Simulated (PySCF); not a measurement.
# TcH3 (triplet): basis, grid and Hamiltonian

The method stays; parts of the set-up, such as the basis or the Hamiltonian, are changed.

Computed with PySCF 2.14.0. Level: method and basis as typed in the scripts.

2 further runs of the same task are left out: 1 for a known fault of the program, 1 that didn't finish.

### 1 The system as given

TcH3 (triplet): 4 atoms, charge 0, spin multiplicity 3.

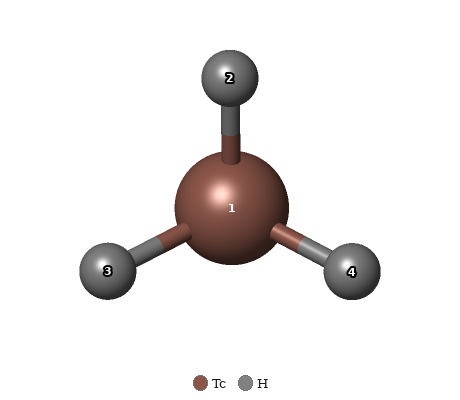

As it starts; technetium brown, hydrogen grey; atoms are numbered from 1 in the order of the file.

### 2 Base script

input.py

```python
from pyscf import gto, scf, mp

mol = gto.M(
    atom='Tc -0.0017 0 -0.0227; H 1.4132 0 0.7498; H -0.6241 1.2863 0.74; H -0.6241 -1.2864 0.74',
    basis='x2c-svpall',
    charge=0,
    spin=2,
    verbose=4,
)
mf = scf.UHF(mol)
mf = mf.sfx2c1e()
mf.kernel()
mp.MP2(mf).kernel()
mf.dip_moment()
print('orbital energies (hartree):', [e[max(0, n-3):n+3].round(4) for e, n in zip(mf.mo_energy, mol.nelec)])
```

The run is started by

```
$ OMP_NUM_THREADS=1 python input.py
```

The log of this run is left out.

In short: E(SCF) = -4284.307509 Eh, E(MP2) − E(SCF) = -0.46799 Eh, ⟨S²⟩ = 2.117, μ = 3.78 D (of the SCF density).

No search for the lowest state was made; open d or f shells can end in a higher solution. The triplet is typed in the script; nothing here shows that it is the ground state.

### 3 Spin-free X2C off

Variant 1 changes spin-free X2C: on → off.

input.py: that of step 2 with these lines changed.

```diff
@@ -10,3 +10,2 @@
 mf = scf.UHF(mol)
-mf = mf.sfx2c1e()
 mf.kernel()
```

The run is started by

```
$ OMP_NUM_THREADS=1 python input.py
```

What it wrote:

```text
PySCF version 2.14.0

[INPUT] verbose = 4
[INPUT] num. atoms = 4
[INPUT] num. electrons = 46
[INPUT] charge = 0
[INPUT] spin (= nelec alpha-beta = 2S) = 2
[INPUT] symmetry False subgroup None
[INPUT] Mole.unit = angstrom
[INPUT] Symbol           X                Y                Z      unit          X                Y                Z       unit  Magmom
[INPUT]  1 Tc    -0.001700000000   0.000000000000  -0.022700000000 AA   -0.003212534412   0.000000000000  -0.042896783028 Bohr   0.0
[INPUT]  2 H      1.413200000000   0.000000000000   0.749800000000 AA    2.670560959235   0.000000000000   1.416916648199 Bohr   0.0
[INPUT]  3 H     -0.624100000000   1.286300000000   0.740000000000 AA   -1.179378074341   2.430754714028   1.398397332178 Bohr   0.0
[INPUT]  4 H     -0.624100000000  -1.286400000000   0.740000000000 AA   -1.179378074341  -2.430943686640   1.398397332178 Bohr   0.0

nuclear repulsion = 42.8556859508154
number of shells = 10
number of NR pGTOs = 138
number of NR cGTOs = 68
basis = x2c-svpall
ecp = {}

******** <class 'pyscf.scf.uhf.UHF'> ********
method = UHF
initial guess = minao
damping factor = 0
level_shift factor = 0
DIIS = <class 'pyscf.scf.diis.CDIIS'>
diis_start_cycle = 1
diis_space = 8
diis_damp = 0
SCF conv_tol = 1e-09
SCF conv_tol_grad = None
SCF max_cycles = 50
direct_scf = True
direct_scf_tol = 1e-13
number electrons alpha = 24  beta = 22
Set gradient conv threshold to 3.16228e-05
init E= -4152.01472614672
[... the frontier-level lines of each cycle are left out ...]

cycle= 1 E= -4152.07620037082  delta_E= -0.0615  |g|= 1.52  |ddm|= 2.15
cycle= 2 E= -4151.66657349479  delta_E= 0.41  |g|= 2.02  |ddm|= 2.57
cycle= 3 E= -4153.04791851367  delta_E= -1.38  |g|= 0.138  |ddm|= 1.25
cycle= 4 E= -4153.07037636991  delta_E= -0.0225  |g|= 0.0581  |ddm|= 0.171
cycle= 5 E= -4153.07645196418  delta_E= -0.00608  |g|= 0.0312  |ddm|= 0.0985
cycle= 6 E= -4153.07908060262  delta_E= -0.00263  |g|= 0.0166  |ddm|= 0.075
cycle= 7 E= -4153.08002479008  delta_E= -0.000944  |g|= 0.012  |ddm|= 0.0422
cycle= 8 E= -4153.0809043309  delta_E= -0.00088  |g|= 0.0086  |ddm|= 0.0551
cycle= 9 E= -4153.08159828099  delta_E= -0.000694  |g|= 0.00463  |ddm|= 0.075
cycle= 10 E= -4153.08176386291  delta_E= -0.000166  |g|= 0.00228  |ddm|= 0.0372
cycle= 11 E= -4153.0817976272  delta_E= -3.38e-05  |g|= 0.00121  |ddm|= 0.0155
cycle= 12 E= -4153.08180572283  delta_E= -8.1e-06  |g|= 0.000739  |ddm|= 0.006
cycle= 13 E= -4153.08180929554  delta_E= -3.57e-06  |g|= 0.00044  |ddm|= 0.00418
cycle= 14 E= -4153.08181035576  delta_E= -1.06e-06  |g|= 0.000352  |ddm|= 0.00182
cycle= 15 E= -4153.08181106627  delta_E= -7.11e-07  |g|= 0.000297  |ddm|= 0.00138
cycle= 16 E= -4153.08181186158  delta_E= -7.95e-07  |g|= 0.000246  |ddm|= 0.00167
cycle= 17 E= -4153.08181287199  delta_E= -1.01e-06  |g|= 0.000186  |ddm|= 0.00268
cycle= 18 E= -4153.08181353587  delta_E= -6.64e-07  |g|= 0.00013  |ddm|= 0.00258
cycle= 19 E= -4153.08181386144  delta_E= -3.26e-07  |g|= 8.19e-05  |ddm|= 0.00209
cycle= 20 E= -4153.08181397975  delta_E= -1.18e-07  |g|= 3.69e-05  |ddm|= 0.00159
cycle= 21 E= -4153.08181399103  delta_E= -1.13e-08  |g|= 2.17e-05  |ddm|= 0.000396
cycle= 22 E= -4153.08181399373  delta_E= -2.69e-09  |g|= 1.34e-05  |ddm|= 0.00015
cycle= 23 E= -4153.08181399469  delta_E= -9.62e-10  |g|= 8.24e-06  |ddm|= 6.87e-05
Extra cycle  E= -4153.08181399485  delta_E= -1.65e-10  |g|= 7.11e-06  |ddm|= 1.55e-05
converged SCF energy = -4153.08181399485  <S^2> = 2.1447893  2S+1 = 3.0950213

******** <class 'pyscf.mp.ump2.UMP2'> ********
nocc = (np.int64(24), np.int64(22)), nmo = (68, 68)
E(UMP2) = -4153.56286547289  E_corr = -0.481051478040157
E(SCS-UMP2) = -4153.52540457312  E_corr = -0.443590578266727
E_corr(same-spin) = -0.154235994670916
E_corr(oppo-spin) = -0.32681548336924
Dipole moment(X, Y, Z, Debye): -0.24547,  0.00026, -4.00188
orbital energies (hartree): [array([-0.4507, -0.4088, -0.3746,  0.0441,  0.0491,  0.0587]), array([-0.4382, -0.4292, -0.3455,  0.047 ,  0.0849,  0.09  ])]
```

Wall time 4.1 s (1 thread of Arm Neoverse N1, shared host).

The spin-free X2C (off) was meant as a poor choice, so the numbers below may not describe TcH3 (triplet) as the base run means it. Result: E(SCF) = -4153.081814 Eh, E(MP2) − E(SCF) = -0.48105 Eh, ⟨S²⟩ = 2.145, μ = 4.01 D (of the SCF density).

No relativity is included for the heavy element.

### 4 Def2-svpd (core potential on, X2C off)

Variant 2 changes basis set: x2c-svpall → def2-svpd; core potential: off → on; spin-free X2C: on → off. The core potential changes with it: totals don't compare.

input.py: that of step 2 with these lines changed.

```diff
@@ -4,3 +4,4 @@
     atom='Tc -0.0017 0 -0.0227; H 1.4132 0 0.7498; H -0.6241 1.2863 0.74; H -0.6241 -1.2864 0.74',
-    basis='x2c-svpall',
+    basis='def2-svpd',
+    ecp={'Tc': 'def2-svpd'},
     charge=0,
@@ -10,3 +11,2 @@
 mf = scf.UHF(mol)
-mf = mf.sfx2c1e()
 mf.kernel()
```

The run is started by

```
$ OMP_NUM_THREADS=1 python input.py
```

What it wrote:

```text
[... 4 set-up lines left out, the same as in an earlier log ...]
[INPUT] num. electrons = 18
[... 10 set-up lines left out, the same as in an earlier log ...]
nuclear repulsion = 15.36962101817
number of shells = 24
number of NR pGTOs = 90
number of NR cGTOs = 58
basis = def2-svpd
ecp = {'Tc': 'def2-svpd'}
[... 15 set-up lines left out, the same as in an earlier log ...]
number electrons alpha = 10  beta = 8
[... 1 set-up line left out, the same as in an earlier log ...]
init E= -72.43920862924
[... the frontier-level lines of each cycle are left out ...]

cycle= 1 E= -81.52993327557  delta_E= -9.09  |g|= 0.497  |ddm|= 2.06
cycle= 2 E= -81.6072976566182  delta_E= -0.0774  |g|= 0.379  |ddm|= 0.772
cycle= 3 E= -81.6747134633572  delta_E= -0.0674  |g|= 0.076  |ddm|= 0.547
cycle= 4 E= -81.6869193140397  delta_E= -0.0122  |g|= 0.0434  |ddm|= 0.157
cycle= 5 E= -81.6919900246937  delta_E= -0.00507  |g|= 0.0195  |ddm|= 0.143
cycle= 6 E= -81.6929995935985  delta_E= -0.00101  |g|= 0.0128  |ddm|= 0.0548
cycle= 7 E= -81.6938509797253  delta_E= -0.000851  |g|= 0.00867  |ddm|= 0.064
cycle= 8 E= -81.694493425385  delta_E= -0.000642  |g|= 0.00476  |ddm|= 0.0833
cycle= 9 E= -81.6946414908305  delta_E= -0.000148  |g|= 0.00251  |ddm|= 0.0402
cycle= 10 E= -81.6946786485785  delta_E= -3.72e-05  |g|= 0.0013  |ddm|= 0.0194
cycle= 11 E= -81.6946880843045  delta_E= -9.44e-06  |g|= 0.000803  |ddm|= 0.00833
cycle= 12 E= -81.6946922256973  delta_E= -4.14e-06  |g|= 0.000582  |ddm|= 0.00484
cycle= 13 E= -81.6946945559822  delta_E= -2.33e-06  |g|= 0.000475  |ddm|= 0.00354
cycle= 14 E= -81.6946968974243  delta_E= -2.34e-06  |g|= 0.000416  |ddm|= 0.0036
cycle= 15 E= -81.694698817386  delta_E= -1.92e-06  |g|= 0.000382  |ddm|= 0.00323
cycle= 16 E= -81.6947016778632  delta_E= -2.86e-06  |g|= 0.000329  |ddm|= 0.00538
cycle= 17 E= -81.6947055526772  delta_E= -3.87e-06  |g|= 0.000247  |ddm|= 0.00941
cycle= 18 E= -81.6947081192462  delta_E= -2.57e-06  |g|= 0.000154  |ddm|= 0.00996
cycle= 19 E= -81.6947088820091  delta_E= -7.63e-07  |g|= 9.35e-05  |ddm|= 0.00578
cycle= 20 E= -81.6947090637571  delta_E= -1.82e-07  |g|= 5.17e-05  |ddm|= 0.00294
cycle= 21 E= -81.6947090974288  delta_E= -3.37e-08  |g|= 2.58e-05  |ddm|= 0.00134
cycle= 22 E= -81.6947091007749  delta_E= -3.35e-09  |g|= 1.48e-05  |ddm|= 0.000281
cycle= 23 E= -81.6947091014994  delta_E= -7.24e-10  |g|= 1.19e-05  |ddm|= 5.17e-05
Extra cycle  E= -81.6947091018779  delta_E= -3.79e-10  |g|= 9.89e-06  |ddm|= 2.64e-05
converged SCF energy = -81.6947091018779  <S^2> = 2.1296182  2S+1 = 3.0852022

******** <class 'pyscf.mp.ump2.UMP2'> ********
nocc = (np.int64(10), np.int64(8)), nmo = (58, 58)
E(UMP2) = -82.0601885993028  E_corr = -0.365479497424828
E(SCS-UMP2) = -82.0373310030105  E_corr = -0.342621901132584
E_corr(same-spin) = -0.110715572050626
E_corr(oppo-spin) = -0.254763925374202
Dipole moment(X, Y, Z, Debye): -0.23044,  0.00022, -3.73992
orbital energies (hartree): [array([-0.4455, -0.4028, -0.3979,  0.0166,  0.0259,  0.031 ]), array([-0.4452, -0.4327, -0.3329,  0.0256,  0.0507,  0.0537])]
```

It took 2 s on 1 thread of Arm Neoverse N1, shared host.

This run: E(SCF) = -81.694709 Eh, E(MP2) − E(SCF) = -0.36548 Eh, ⟨S²⟩ = 2.130, μ = 3.75 D (of the SCF density).

### 5 Crenbl (core potential on, X2C off)

Variant 3 changes basis set: x2c-svpall → crenbl; core potential: off → on; spin-free X2C: on → off. The core potential changes with it: totals don't compare.

input.py: that of step 2 with these lines changed.

```diff
@@ -4,3 +4,4 @@
     atom='Tc -0.0017 0 -0.0227; H 1.4132 0 0.7498; H -0.6241 1.2863 0.74; H -0.6241 -1.2864 0.74',
-    basis='x2c-svpall',
+    basis='crenbl',
+    ecp={'Tc': 'crenbl'},
     charge=0,
@@ -10,3 +11,2 @@
 mf = scf.UHF(mol)
-mf = mf.sfx2c1e()
 mf.kernel()
```

The run is started by

```
$ OMP_NUM_THREADS=1 python input.py
```

What it wrote:

```text
[... 16 set-up lines left out, the same as in an earlier log ...]
number of shells = 26
number of NR pGTOs = 52
number of NR cGTOs = 52
basis = crenbl
ecp = {'Tc': 'crenbl'}
[... 17 set-up lines left out, the same as in an earlier log ...]
init E= -62.1219700247228
[... the frontier-level lines of each cycle are left out ...]

cycle= 1 E= -81.2824740694477  delta_E= -19.2  |g|= 0.699  |ddm|= 3.39
cycle= 2 E= -81.3469281985749  delta_E= -0.0645  |g|= 0.0857  |ddm|= 0.308
cycle= 3 E= -81.3592760513936  delta_E= -0.0123  |g|= 0.0414  |ddm|= 0.172
cycle= 4 E= -81.364276909184  delta_E= -0.005  |g|= 0.0304  |ddm|= 0.0997
cycle= 5 E= -81.3658895039727  delta_E= -0.00161  |g|= 0.0152  |ddm|= 0.0621
cycle= 6 E= -81.3669813680865  delta_E= -0.00109  |g|= 0.011  |ddm|= 0.0431
cycle= 7 E= -81.3679264659335  delta_E= -0.000945  |g|= 0.00679  |ddm|= 0.0571
cycle= 8 E= -81.3683203423847  delta_E= -0.000394  |g|= 0.00295  |ddm|= 0.0531
cycle= 9 E= -81.368366864393  delta_E= -4.65e-05  |g|= 0.00142  |ddm|= 0.014
cycle= 10 E= -81.368379946505  delta_E= -1.31e-05  |g|= 0.000721  |ddm|= 0.00826
cycle= 11 E= -81.3683823229651  delta_E= -2.38e-06  |g|= 0.00036  |ddm|= 0.00257
cycle= 12 E= -81.3683830919543  delta_E= -7.69e-07  |g|= 0.000204  |ddm|= 0.00216
cycle= 13 E= -81.3683833021636  delta_E= -2.1e-07  |g|= 0.000123  |ddm|= 0.000666
cycle= 14 E= -81.3683834171433  delta_E= -1.15e-07  |g|= 0.000102  |ddm|= 0.000442
cycle= 15 E= -81.3683835363111  delta_E= -1.19e-07  |g|= 8.77e-05  |ddm|= 0.000507
cycle= 16 E= -81.3683836823181  delta_E= -1.46e-07  |g|= 7.25e-05  |ddm|= 0.000746
cycle= 17 E= -81.3683838125393  delta_E= -1.3e-07  |g|= 5.52e-05  |ddm|= 0.000866
cycle= 18 E= -81.36838392171  delta_E= -1.09e-07  |g|= 3.17e-05  |ddm|= 0.00117
cycle= 19 E= -81.3683839498233  delta_E= -2.81e-08  |g|= 1.24e-05  |ddm|= 0.000742
cycle= 20 E= -81.3683839515254  delta_E= -1.7e-09  |g|= 5.48e-06  |ddm|= 0.000165
cycle= 21 E= -81.3683839516526  delta_E= -1.27e-10  |g|= 3.55e-06  |ddm|= 2.01e-05
Extra cycle  E= -81.368383951685  delta_E= -3.24e-11  |g|= 2.98e-06  |ddm|= 5.51e-06
converged SCF energy = -81.368383951685  <S^2> = 2.169651  2S+1 = 3.1110455

******** <class 'pyscf.mp.ump2.UMP2'> ********
nocc = (np.int64(10), np.int64(8)), nmo = (52, 52)
E(UMP2) = -81.6292714357202  E_corr = -0.260887484035204
E(SCS-UMP2) = -81.6160293539355  E_corr = -0.247645402250451
E_corr(same-spin) = -0.0754841291443771
E_corr(oppo-spin) = -0.185403354890827
Dipole moment(X, Y, Z, Debye): -0.28594,  0.00020, -3.92464
orbital energies (hartree): [array([-0.442 , -0.4001, -0.3967,  0.0126,  0.0192,  0.0237]), array([-0.4456, -0.4325, -0.3315,  0.021 ,  0.0432,  0.0445])]
```

Run time: 1.7 s. Hardware: 1 thread of Arm Neoverse N1, shared host.

Result: E(SCF) = -81.368384 Eh, E(MP2) − E(SCF) = -0.26089 Eh, ⟨S²⟩ = 2.170, μ = 3.94 D (of the SCF density).

### 6 All runs together

| run | E(SCF) (hartree) | from base (eV) | cycles | gap, α spin (eV) | SCF dipole (D) | functions | after the SCF |
| --- | --- | --- | --- | --- | --- | --- | --- |
| base | -4284.307509 | 0 | 24 | 12.02 | 3.78 | 68 | MP2 correlation -12.735 eV |
| spin-free X2C off (poor choice) | -4153.081814 | not comparable | 23 | 11.39 | 4.01 | 68 | MP2 correlation -13.090 eV |
| def2-svpd (core potential on, X2C off) | -81.694709 | not comparable | 23 | 11.28 | 3.75 | 58 | MP2 correlation -9.945 eV |
| crenbl (core potential on, X2C off) | -81.368384 | not comparable | 21 | 11.14 | 3.94 | 52 | MP2 correlation -7.099 eV |

Wall time on 1 thread of Arm Neoverse N1, shared host, start-up included: base 4.3 s; spin-free X2C off (poor choice) 4.1 s; def2-svpd (core potential on, X2C off) 2 s; crenbl (core potential on, X2C off) 1.7 s.

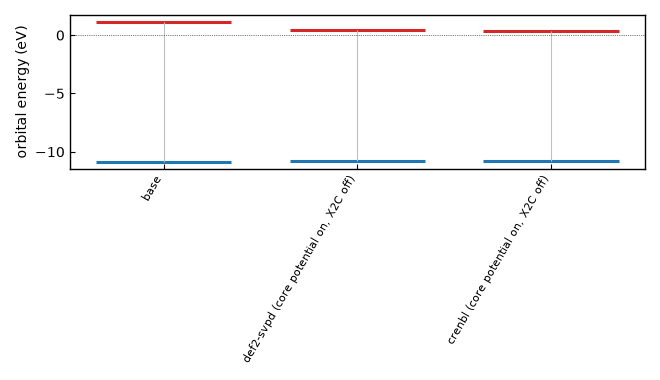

Frontier levels by run: filled blue, empty red. Open-shell runs show the α spin alone. Unsound runs are left out.

**Reading.** Rows marked «poor choice» come from settings spoiled on purpose.
